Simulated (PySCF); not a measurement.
# C5H11Br (1-bromopentane) at 6 levels

Wanted: a comparison of 6 runs (B2PLYP/def2-SVP, B3LYP/def2-SVP, BHLYP/def2-SVP, CAM-B3LYP/def2-SVP, PBE0/def2-SVP, wB97X/def2-SVP) of C5H11Br (1-bromopentane). Input form: a Python script.

Program for the calculation: PySCF 2.14.0.

## Step 1: The molecule

C5H11Br has 17 atoms, charge 0, and is taken as a singlet. SMILES: `CCCCCBr`. The shape is that of a PBE0-D4/def2-TZVP optimisation. This is one conformer, not always the lowest.

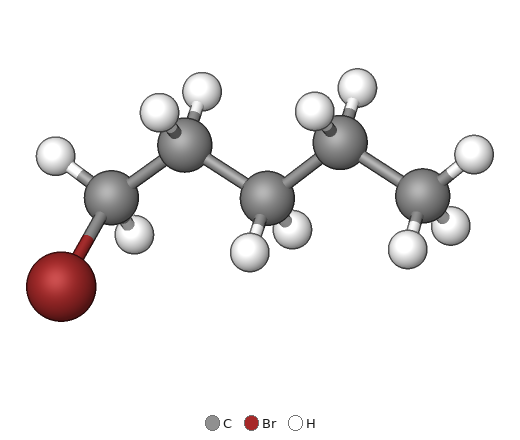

Viewed from a chosen angle; carbon grey, bromine red, hydrogen white.

## Step 2: The energy at B2PLYP/def2-SVP (run 1)

input.py reads:

```python
# 1-bromopentane
from pyscf import gto, dft, mp

mol = gto.M(
    atom=[
    ('C', (-1.381750, -1.862840, -1.088460)),
    ('C', (-0.804200, -1.140600, 0.115990)),
    ('C', (0.068540, 0.042380, -0.268550)),
    ('C', (0.648400, 0.764970, 0.933800)),
    ('C', (1.541750, 1.932570, 0.594320)),
    ('Br', (0.568250, 3.397160, -0.255900)),
    ('H', (-1.995960, -1.189670, -1.692770)),
    ('H', (-2.008130, -2.706070, -0.789100)),
    ('H', (-0.588030, -2.250730, -1.733140)),
    ('H', (-0.219560, -1.843050, 0.721730)),
    ('H', (-1.618580, -0.790540, 0.760750)),
    ('H', (-0.516070, 0.748470, -0.867540)),
    ('H', (0.886790, -0.301890, -0.913770)),
    ('H', (1.256410, 0.063550, 1.521230)),
    ('H', (-0.156380, 1.102890, 1.594580)),
    ('H', (1.994370, 2.373700, 1.479740)),
    ('H', (2.324130, 1.659710, -0.112900)),
],
    max_memory=1860,
    verbose=4,
    basis='def2-svp',
    spin=0,
)

calc0 = dft.RKS(mol, xc='0.53*HF + 0.47*B88, 0.73*LYP')
calc0.conv_tol = 1e-10
calc0.grids.level = 5
calc0.kernel()
if not calc0.converged:
    calc0 = calc0.newton().run(calc0.mo_coeff, calc0.mo_occ)

pt = mp.MP2(calc0, frozen=14).run()
energy = calc0.e_tot + 0.27 * pt.e_corr
print('PT2 part  %.8f' % (0.27 * pt.e_corr))
print('E(%s) = %.9f' % ('B2PLYP', energy))
```

Run with:

```sh
$ OMP_NUM_THREADS=1 python input.py
```

Log:

```text
PySCF version 2.14.0

[... 87 lines left out ...]
converged SCF energy = -2769.91029606183
[... 1 line left out ...]
******** <class 'pyscf.mp.mp2.RMP2'> ********
nocc = 24, nmo = 143
frozen orbitals 14
E(RMP2) = -2771.06053511799  E_corr = -1.15023905616644
E(SCS-RMP2) = -2771.04128757624  E_corr = -1.13099151441787
E_corr(same-spin) = -0.287648484209836
E_corr(oppo-spin) = -0.862590571956603
PT2 part  -0.31056455
E(B2PLYP) = -2770.220860607
```

It took 68 s on 1 thread of Intel Xeon at 2.70GHz, shared host; peak memory 1.2 GiB.

## Step 3: A single-point energy at B3LYP/def2-SVP (run 2)

start.xyz reads:

```xyz
17

C     -1.381750    -1.862840    -1.088460
C     -0.804200    -1.140600     0.115990
C      0.068540     0.042380    -0.268550
C      0.648400     0.764970     0.933800
C      1.541750     1.932570     0.594320
Br     0.568250     3.397160    -0.255900
H     -1.995960    -1.189670    -1.692770
H     -2.008130    -2.706070    -0.789100
H     -0.588030    -2.250730    -1.733140
H     -0.219560    -1.843050     0.721730
H     -1.618580    -0.790540     0.760750
H     -0.516070     0.748470    -0.867540
H      0.886790    -0.301890    -0.913770
H      1.256410     0.063550     1.521230
H     -0.156380     1.102890     1.594580
H      1.994370     2.373700     1.479740
H      2.324130     1.659710    -0.112900
```

job.py reads:

```python
from pyscf import gto, dft

molecule = gto.M(
    atom='start.xyz',
    max_memory=1860,
    basis='def2-svp',
    verbose=4,
)

calc0 = dft.RKS(molecule, xc='b3lyp')
calc0.grids.level = 5
calc0.conv_tol = 1e-10
calc0.kernel()
if not calc0.converged:
    calc0 = calc0.newton().run(calc0.mo_coeff, calc0.mo_occ)

e_tot = calc0.e_tot
print('Final energy', e_tot)
```

Run with:

```sh
$ OMP_NUM_THREADS=1 python job.py
```

Log:

```text
PySCF version 2.14.0

[... 85 lines left out ...]
converged SCF energy = -2770.89566526759
Final energy -2770.8956652675884
```

Run time: 66 s. Hardware: 1 thread of Intel Xeon at 2.70GHz, shared host; peak memory 1.2 GiB.

Runs 3 to 5 aren't shown in full; the table further down has their settings and results.

## Step 4: The energy at wB97X/def2-SVP (run 6)

run.py reads:

```python
from pyscf import gto, dft

mol = gto.M(
    atom='''
C       -1.381750      -1.862840      -1.088460
C       -0.804200      -1.140600       0.115990
C        0.068540       0.042380      -0.268550
C        0.648400       0.764970       0.933800
C        1.541750       1.932570       0.594320
Br       0.568250       3.397160      -0.255900
H       -1.995960      -1.189670      -1.692770
H       -2.008130      -2.706070      -0.789100
H       -0.588030      -2.250730      -1.733140
H       -0.219560      -1.843050       0.721730
H       -1.618580      -0.790540       0.760750
H       -0.516070       0.748470      -0.867540
H        0.886790      -0.301890      -0.913770
H        1.256410       0.063550       1.521230
H       -0.156380       1.102890       1.594580
H        1.994370       2.373700       1.479740
H        2.324130       1.659710      -0.112900
''',
    charge=0,
    verbose=3,
    basis='def2-svp',
    max_memory=1860,
)

mf = dft.RKS(mol, xc='wb97x')
mf.grids.level = 5
mf.conv_tol = 1e-10
mf.kernel()
if not mf.converged:
    mf = mf.newton().run(mf.mo_coeff, mf.mo_occ)

etot = mf.e_tot
print('Final energy', etot)
```

Run with:

```sh
$ OMP_NUM_THREADS=1 python run.py
```

Log:

```text
converged SCF energy = -2770.84741516376
Final energy -2770.8474151637633
```

Run time: 1.9 min. Hardware: 1 thread of Intel Xeon at 2.70GHz, shared host; peak memory 1.2 GiB.

## Step 5: Overview of the runs

| run | level | frozen core orbitals | energy (Eh) | dipole moment (D) | HOMO energy (eV) | LUMO energy (eV) | wall time |
| --- | --- | --- | --- | --- | --- | --- | --- |
| 1 | B2PLYP/def2-SVP | 14 | -2770.220861 | 2.05 | -8.70 | 1.98 | 68 s |
| 2 | B3LYP/def2-SVP | – | -2770.895665 | 1.92 | -7.30 | 0.27 | 66 s |
| 3 | BHLYP/def2-SVP | – | -2770.723961 | 2.04 | -8.76 | 1.64 | 68 s |
| 4 | CAM-B3LYP/def2-SVP | – | -2770.863239 | 1.94 | -8.93 | 1.70 | 1.9 min |
| 5 | PBE0/def2-SVP | – | -2770.326517 | 2.01 | -7.62 | 0.48 | 68 s |
| 6 | wB97X/def2-SVP | – | -2770.847415 | 1.99 | -10.02 | 2.76 | 1.9 min |

## Step 6: What came out

| quantity | value |
| --- | --- |
| run 6: total energy | -2770.84742 Eh |
| run 6: dipole moment | 1.99 D |
| run 6: HOMO energy | -10.02 eV |
| run 6: LUMO energy | 2.76 eV |
| run 6: HOMO–LUMO gap | 12.78 eV |

In words: The dipole moment runs from 1.92 D (B3LYP/def2-SVP) to 2.05 D (B2PLYP/def2-SVP). A double hybrid's value is that of its SCF part. The HOMO–LUMO gap runs from 7.57 eV (B3LYP/def2-SVP) to 12.78 eV (wB97X/def2-SVP). Totals of different functionals can't be ranked against each other. All runs together took 8.3 min, the longest 1.9 min.
